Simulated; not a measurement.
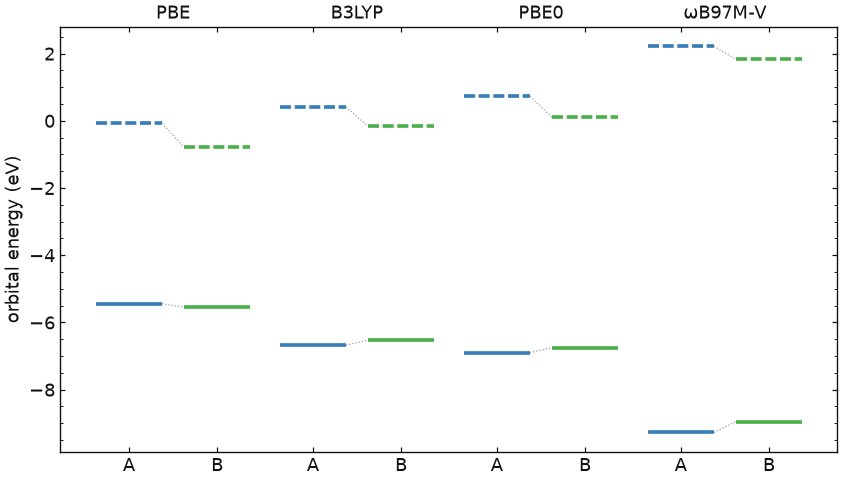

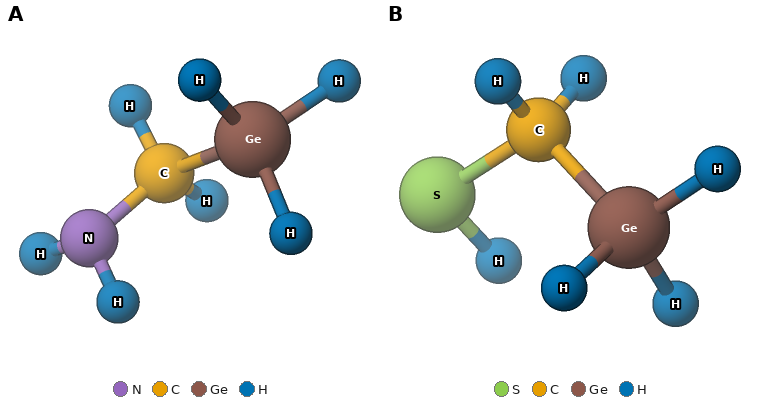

One change: A, CH₇GeN (SMILES N[CH2][GeH3]), becomes B, CH₆GeS (SMILES S[CH2][GeH3]). NH₂ on C is replaced by SH. HOMO (solid) and LUMO (dashed) computed in def2-TZVPP at PBE0-D4/def2-TZVP geometries, both minima by their frequencies, gas phase. Empty levels above zero depend strongly on the basis.

> What does the change do to HOMO and LUMO?

PBE: the HOMO falls by 0.10 eV, the LUMO falls by 0.72 eV, and the separation goes from 5.37 to 4.76 eV. B3LYP: the HOMO rises by 0.15 eV, the LUMO falls by 0.58 eV, and the separation goes from 7.09 to 6.37 eV. PBE0: the HOMO rises by 0.15 eV, the LUMO falls by 0.63 eV, and the separation goes from 7.63 to 6.85 eV. ωB97M-V: the HOMO rises by 0.32 eV, the LUMO falls by 0.38 eV, and the separation goes from 11.49 to 10.79 eV.

> Do the functionals agree on the effect?

Not on every direction; the HOMO shift lies between −0.10 and 0.32 eV and the LUMO shift between −0.72 and −0.38 eV, while the separations themselves differ by up to 6.1 eV between functionals.
